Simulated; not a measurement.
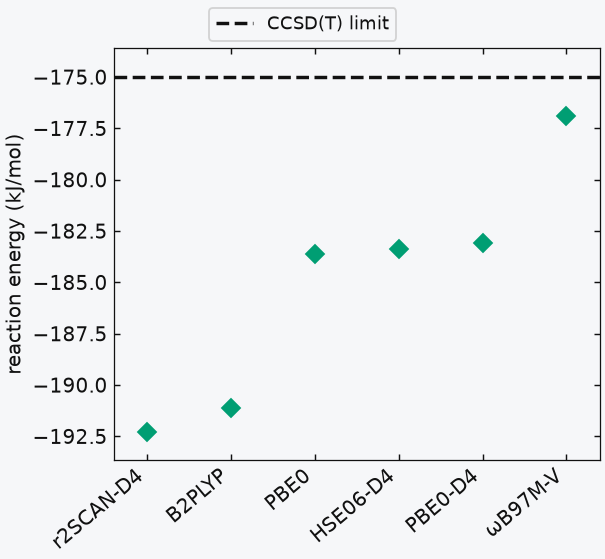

Electronic reaction energy of CH₅ClO₂Ti ([CH3][Ti]([OH])([OH])[Cl]) + HCl (Cl) → TiH₂O₂Cl₂ ([OH][Ti]([OH])([Cl])[Cl]) + CH₄ (C) (SMILES in brackets) at several levels (functionals in def2-TZVPP unless a basis is named), isolated molecules at PBE0-D4 triple-zeta geometries, minima by their frequencies, no zero-point or thermal terms. The line is frozen-core CCSD(T) at the basis limit (MP2 extrapolated from triple and quadruple zeta, plus CCSD(T) less MP2 in a smaller set). B2PLYP holds a correlation term that converges slowly with the basis, so part of the distance to the limit is basis error. No dispersion term is added to B2PLYP and PBE0.

### What range do the values span, the line included?

From −192.3 kJ/mol (r2SCAN-D4) to −175.0 kJ/mol (CCSD(T) limit).

### Which level comes closest to the line (CCSD(T) limit), and which misses most?

Closest ωB97M-V (−176.9 kJ/mol), against −175.0 kJ/mol; farthest r2SCAN-D4 (−192.3 kJ/mol).

Known limits of this run: no scalar relativity up to krypton; outer-core shells are correlated without core-valence functions, which makes the correlated values less sure.
